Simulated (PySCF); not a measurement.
Run report: C4H5NOSi, NMR shielding calculation

C4H5NOSi, computed with GIAO WP04/pcSseg-1 NMR shielding, non-relativistic, gas phase (PySCF 2.14.0).

The geometry comes from this level: PBE0-D3(BJ)/def2-SVP. Figures and captions count atoms from 1; the log counts them from 0 in places.

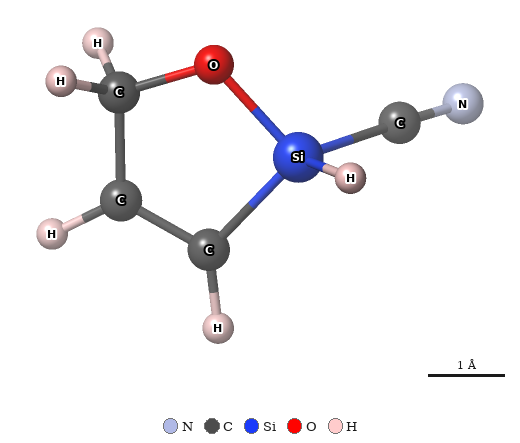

The structure (ball-and-stick view, seen at a tilt). Bond lengths as drawn: C–C 1.34 to 1.50 Å, C–H 1.09 to 1.11 Å, C–N 1.16 Å, C–O 1.41 Å, C–Si 1.85 to 1.87 Å, H–Si 1.48 Å and O–Si 1.67 Å.

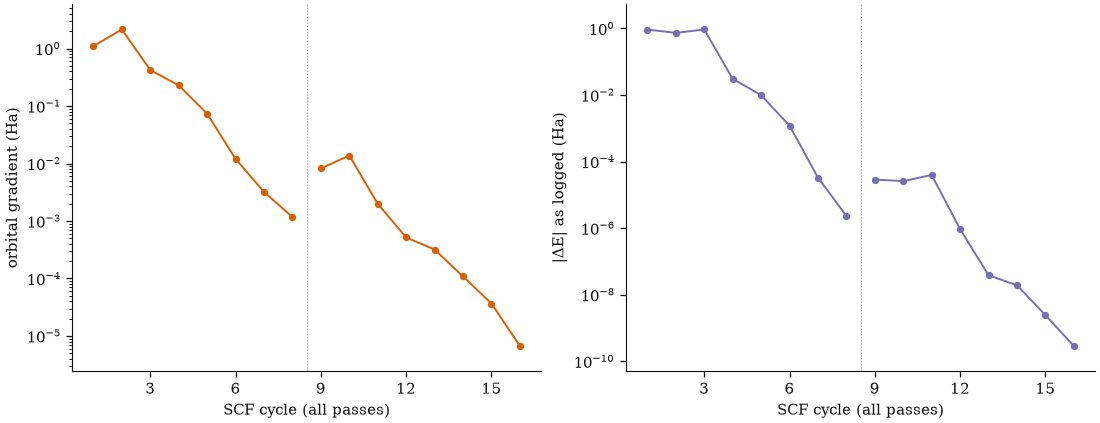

Convergence of the self-consistent field: orbital gradient and size of the energy change against the SCF cycle. The dotted line marks the change from a coarse to the final integration grid. The first 8 cycles use a coarse grid, the final grid takes over at cycle 9, and the field converges after 16 cycles in all.

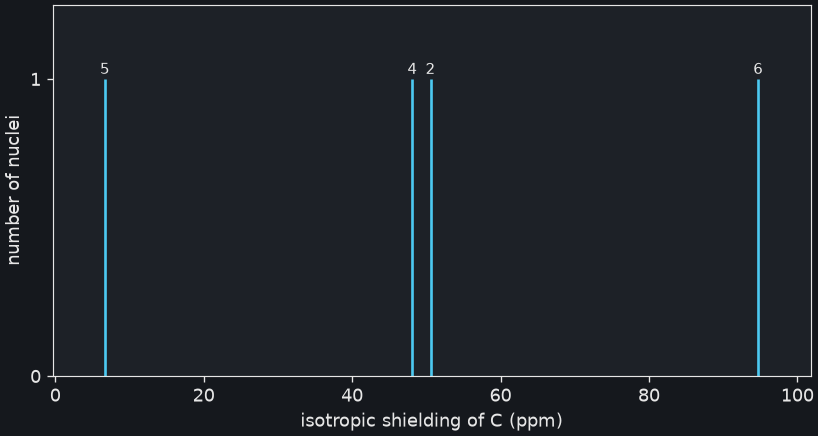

Isotropic shieldings of the carbon nuclei in this fixed geometry, labelled by atom number; shielding grows to the right, so chemical shift grows to the left. The least shielded is C5 (6.7 ppm), the most shielded C6 (94.7 ppm).

The input and output of the run follow.

Input
```
{"job": {"kind": "nmr", "xc": "WP04", "basis": "pcSseg-1", "pop": false}, "charge": 0, "multiplicity": 1}
N      2.703067     0.274882    -2.213820
C      2.044806    -0.004357    -1.300543
Si     0.978182    -0.501680     0.147280
C     -0.676742    -1.139231    -0.379244
C     -1.566266    -0.231065     0.053916
C     -1.028087     0.956273     0.799834
O      0.371125     0.849107     0.920303
H      1.852546    -1.320096     1.022490
H     -0.965486    -2.031582    -0.937048
H     -2.647742    -0.305673    -0.111964
H     -1.484038     1.021172     1.805371
H     -1.292627     1.892064     0.271988
```

The first line tells a small driver script what to run in PySCF; the rest is the geometry in Å.

Command:
```bash
OMP_NUM_THREADS=1 python <driver script> task.json out
```

Output
```
coarse grid: 11216 points
cycle   1  E = -584.1757583097  dE =  9.242e-01  |g| = 1.103e+00  |ddm| = 3.344e+00
cycle   2  E = -583.4423542119  dE =  7.334e-01  |g| = 2.144e+00  |ddm| = 2.510e+00
cycle   3  E = -584.3697632280  dE = -9.274e-01  |g| = 4.221e-01  |ddm| = 1.980e+00
cycle   4  E = -584.4002934362  dE = -3.053e-02  |g| = 2.285e-01  |ddm| = 3.389e-01
cycle   5  E = -584.4101918771  dE = -9.898e-03  |g| = 7.357e-02  |ddm| = 1.611e-01
cycle   6  E = -584.4113914946  dE = -1.200e-03  |g| = 1.201e-02  |ddm| = 5.925e-02
cycle   7  E = -584.4114244884  dE = -3.299e-05  |g| = 3.202e-03  |ddm| = 1.312e-02
cycle   8  E = -584.4114268209  dE = -2.332e-06  |g| = 1.172e-03  |ddm| = 3.425e-03
final grid: 105824 points
cycle   9  E = -584.4850463852  dE = -2.878e-05  |g| = 8.217e-03  |ddm| = 2.484e-02
cycle  10  E = -584.4850205948  dE =  2.579e-05  |g| = 1.376e-02  |ddm| = 1.421e-02
cycle  11  E = -584.4850600974  dE = -3.950e-05  |g| = 1.990e-03  |ddm| = 9.773e-03
cycle  12  E = -584.4850610299  dE = -9.325e-07  |g| = 5.175e-04  |ddm| = 1.730e-03
cycle  13  E = -584.4850610683  dE = -3.838e-08  |g| = 3.193e-04  |ddm| = 4.575e-04
cycle  14  E = -584.4850610875  dE = -1.918e-08  |g| = 1.085e-04  |ddm| = 2.026e-04
cycle  15  E = -584.4850610899  dE = -2.429e-09  |g| = 3.668e-05  |ddm| = 8.481e-05
cycle  16  E = -584.4850610902  dE = -2.872e-10  |g| = 6.702e-06  |ddm| = 3.127e-05
converged SCF energy = -584.4850610902

GIAO shielding tensors (ppm)
atom      isotropic    diamagn.    paramagn.     s11        s22        s33       span
  0 N      -99.491     337.624    -437.115   -303.250   -287.494    292.272    595.521
  1 C       50.574     264.355    -213.781    -68.801    -67.594    288.118    356.919
  2 Si     370.265     881.408    -511.143    288.797    382.348    439.652    150.855
  3 C       48.129     261.456    -213.328    -62.933     50.297    157.022    219.956
  4 C        6.703     258.945    -252.242   -122.843     12.595    130.357    253.200
  5 C       94.729     245.008    -150.279     67.268     81.714    135.205     67.938
  6 O      285.200     399.346    -114.147    247.312    292.743    315.544     68.233
  7 H       26.964      28.065      -1.101     23.755     25.012     32.125      8.370
  8 H       25.745      30.934      -5.189     24.338     25.566     27.331      2.992
  9 H       24.576      30.392      -5.816     22.736     24.300     26.692      3.956
 10 H       27.027      27.421      -0.394     22.961     25.651     32.470      9.508
 11 H       26.965      28.761      -1.796     23.107     25.595     32.192      9.085
```

Key numbers

```tsv
quantity	value
outcome	converged
total energy	−584.485061 hartree
HOMO	−9.43 eV
LUMO	−3.13 eV
dipole moment	4.78 D
isotropic shielding, N	−99.5 ppm
isotropic shielding, C	6.7 to 94.7 ppm
isotropic shielding, Si	370.3 ppm
isotropic shielding, O	285.2 ppm
isotropic shielding, H	24.6 to 27.0 ppm
hardware	1 CPU thread, shared host
wall time	12 s
peak memory	0.85 GiB
```

Hardware: one thread of Arm Neoverse V1. The machine was shared with other jobs.
